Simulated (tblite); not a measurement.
**CH4ClOSi (SMILES C[SiH]([O])Cl): IPEA1-xTB**

What is the vertical ionisation energy of CH4ClOSi at IPEA1-xTB? 

The results are computed with tblite 0.8.0.

33 further runs of the same task are left out: 33 set aside as unsound or not needed.

## (1) The molecule

The species is CH4ClOSi (8 atoms), meant as a doublet with charge 0. SMILES: `C[SiH]([O])Cl`. The coordinates come from a GFN2-xTB relaxation.

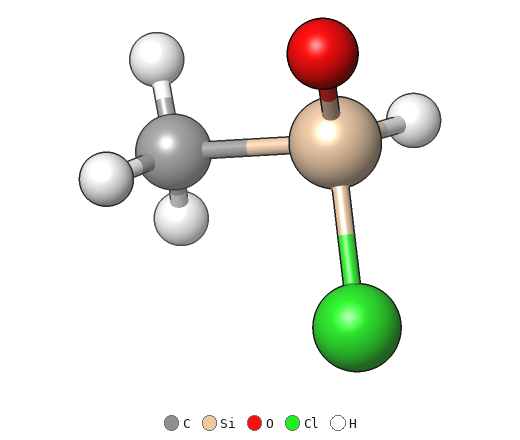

The structure, seen from a chosen angle (carbon grey, silicon light orange, oxygen red, chlorine green, hydrogen white).

## (2) Energy and forces at IPEA1-xTB

File start.xyz:

```xyz
8

C     -0.275820     0.976080     0.028490
Si     0.450930    -0.889860    -0.093610
O      1.861510    -0.912950     0.471140
Cl    -1.041220    -1.854960     0.934670
H     -0.206220     1.245660     1.070850
H      0.380880     1.575690    -0.580930
H     -1.294070     0.981570    -0.327360
H      0.124020    -1.121230    -1.503250
```

File job.py:

```python
import json
import numpy as np
from ase.io import read
from tblite.ase import TBLite
from ase.units import kcal, mol as mol_
from ase.units import Debye

mol = read("start.xyz")
start = mol.get_positions()

mol.calc = TBLite(
    method="IPEA1-xTB",
    multiplicity=2,
    accuracy=0.1,
    spin_polarization=1.0,
    verbosity=0,
)
print(f"Potential energy: {mol.get_potential_energy() / (kcal / mol_):.6f} kcal/mol")
print(f"Dipole: {np.linalg.norm(mol.get_dipole_moment()) / Debye:.4f} D")
for a, q in zip(mol, mol.get_charges()):
    print(f"{a.symbol}{a.index + 1} {q:+.4f}")
print("Forces (eV/angstrom):")
for a, F in zip(mol, mol.get_forces()):
    print(f"{a.symbol:<2} {F[0]:11.6f} {F[1]:11.6f} {F[2]:11.6f}")
json.dump(dict(energy=mol.get_potential_energy(), forces=mol.get_forces().tolist(), dipole=mol.get_dipole_moment().tolist(), charges=mol.get_charges().tolist(),
               symbols=mol.get_chemical_symbols(), start=start.tolist(), final=mol.positions.tolist()), open("results.json", "w"))
```

Started as:

```console
$ python job.py
```

Standard output:

```text
Potential energy: -9878.721420 kcal/mol
Dipole: 5.8787 D
C1 -0.0180
Si2 +0.2656
O3 -0.3506
Cl4 -0.1370
H5 +0.0802
H6 +0.0737
H7 +0.0736
H8 +0.0124
Forces (eV/angstrom):
C     0.095821   -0.003042   -0.075027
Si    0.067141   -0.876654    0.448816
O    -1.290275    0.104115   -0.662815
Cl    0.815515    0.480424   -0.592628
H     0.047285    0.039737    0.387713
H     0.235486    0.212614   -0.220907
H    -0.267112   -0.111072   -0.124130
H     0.296139    0.153878    0.838978
```

Wall time 1.2 s (1 thread of Intel Xeon at 2.70GHz, shared host).

## (3) The singlet cation, same level

File geom.xyz:

```xyz
8

C     -0.275820     0.976080     0.028490
Si     0.450930    -0.889860    -0.093610
O      1.861510    -0.912950     0.471140
Cl    -1.041220    -1.854960     0.934670
H     -0.206220     1.245660     1.070850
H      0.380880     1.575690    -0.580930
H     -1.294070     0.981570    -0.327360
H      0.124020    -1.121230    -1.503250
```

File script.py:

```python
import json
import numpy as np
from tblite.interface import Calculator
from tblite.interface import symbols_to_numbers

symbols = list(map(str, np.loadtxt("geom.xyz", skiprows=2, usecols=0, dtype=str, ndmin=1)))
numbers = np.array(symbols_to_numbers(symbols))
positions = np.loadtxt("geom.xyz", skiprows=2, usecols=(1, 2, 3), ndmin=2) / 0.5291772

calculator = Calculator("IPEA1-xTB", numbers, positions, charge=1, uhf=0)
calculator.set("accuracy", 0.1)
calculator.add("spin-polarization", 1.0)
res = calculator.singlepoint()

print(f"Energy: {res.get('energy') * 2625.4996:.8f} kJ/mol")
eps = np.atleast_2d(res.get("orbital-energies")) * 27.211386
occ = np.atleast_2d(res.get("orbital-occupations"))
filled = occ.sum(axis=0) if eps.shape[0] == 1 else occ[0]
homo = np.nonzero(filled > 0.5)[0].max()
print("  MO   occupation   energy/eV")
for i in range(max(0, homo - 4), min(eps.shape[1], homo + 5)):
    print(f"{i + 1:4d} {filled[i]:10.4f} {eps[0, i]:12.4f}")
mu = res.get("dipole") * 2.541746
print(f"|mu|: {np.linalg.norm(mu):.4f} D, components " + " ".join(f"{c:.4f}" for c in mu))
q = res.get("charges")
g = res.get("gradient")
print("atom     charge      dE/dx        dE/dy        dE/dz   (Eh/bohr)")
for i, s in enumerate(symbols):
    print(f"{s:<2}{i + 1:<3} {q[i]:9.4f} {g[i, 0]:12.7f} {g[i, 1]:12.7f} {g[i, 2]:12.7f}")
print(f"gradient norm {np.linalg.norm(g):.6f} Eh/bohr")
out = {k: np.asarray(res.get(k)).tolist() for k in ("energy", "gradient", "charges", "dipole", "orbital-energies", "orbital-occupations")}
out.update(symbols=symbols, positions=(positions * 0.529177210903).tolist())
json.dump(out, open("results.json", "w"))
```

Started as:

```console
$ python script.py
```

Standard output:

```text
------------------------------------------------------------
  cycle        total energy    energy error   density error
------------------------------------------------------------
      1     -14.80155914790  -1.4944836E+01   3.9493065E-01
      2     -14.69807073191   1.0348842E-01   3.2248960E-01
      3     -14.87096958436  -1.7289885E-01   2.1955198E-01
      4     -14.28067419620   5.9029539E-01   3.2943399E-01
      5     -15.14211779609  -8.6144360E-01   9.7494143E-02
      6     -15.17803658562  -3.5918790E-02   5.7662281E-02
      7     -15.16406180285   1.3974783E-02   7.0537389E-02
      8     -15.19533537195  -3.1273569E-02   3.0836130E-02
      9     -15.18198232690   1.3353045E-02   5.0000951E-02
     10     -15.20001906286  -1.8036736E-02   1.6371709E-02
     11     -15.20202569220  -2.0066293E-03   4.0614435E-03
     12     -15.20203906185  -1.3369647E-05   3.7739527E-03
     13     -15.20214756553  -1.0850368E-04   6.3979152E-04
     14     -15.20215087307  -3.3075381E-06   5.5525512E-05
     15     -15.20215085056   2.2505700E-08   7.7231640E-05
     16     -15.20215089398  -4.3424132E-08   1.5729587E-05
     17     -15.20215089603  -2.0455566E-09   3.6966406E-06
     18     -15.20215089609  -6.4009242E-11   1.5494953E-06
------------------------------------------------------------

 total:                                   0.026 sec
Energy: -39913.24109683 kJ/mol
  MO   occupation   energy/eV
   8     1.0000     -18.6151
   9     1.0000     -18.2188
  10     1.0000     -18.0353
  11     1.0000     -17.6550
  12     0.9952     -17.4732
  13     0.0048     -17.1974
  14     0.0000     -10.8107
  15     0.0000      -9.6149
  16     0.0000      -8.3544
|mu|: 5.1287 D, components -3.7397 1.7527 -3.0407
atom     charge      dE/dx        dE/dy        dE/dz   (Eh/bohr)
C 1      0.0731    0.0073552   -0.0197648   -0.0009766
Si2      0.4364   -0.0075074    0.0338357   -0.0195854
O 3     -0.2637    0.0291306   -0.0107937    0.0164143
Cl4      0.1081   -0.0167593   -0.0166613    0.0165670
H 5      0.1638   -0.0038980    0.0063289   -0.0090793
H 6      0.1610   -0.0105056    0.0044363    0.0064988
H 7      0.1557    0.0045474    0.0103077    0.0034595
H 8      0.1656   -0.0023629   -0.0076887   -0.0132984
gradient norm 0.069198 Eh/bohr
```

It took 0.28 s on 1 thread of Intel Xeon at 2.70GHz, shared host.

## (4) What came out

Level: IPEA1-xTB.

| quantity | value |
| --- | --- |
| doublet CH4ClOSi: total energy | -15.74274 Eh |
| doublet CH4ClOSi: dipole moment | 5.88 D |
| doublet CH4ClOSi: largest force on an atom | 1.454 eV/Å |
| singlet cation: total energy | -15.20215 Eh |
| singlet cation: HOMO energy | -17.47 eV |
| singlet cation: LUMO energy | -17.20 eV |
| singlet cation: HOMO–LUMO gap | 0.28 eV |
| singlet cation: largest force on an atom | 2.047 eV/Å |
| vertical ionisation energy (to the singlet cation) | 14.710 eV |

The vertical ionisation energy comes to 14.71 eV (1419 kJ/mol). The largest force (doublet CH4ClOSi) is 1.45 eV/Å: the shape isn't a stationary point for this species at this level. Only the singlet of the ionised species was computed; a triplet could lie lower. No empirical shift is applied, and without it xTB methods put this difference several eV too high. Mulliken charges (singlet cation) run from -0.26 on O3 to +0.44 on Si2.
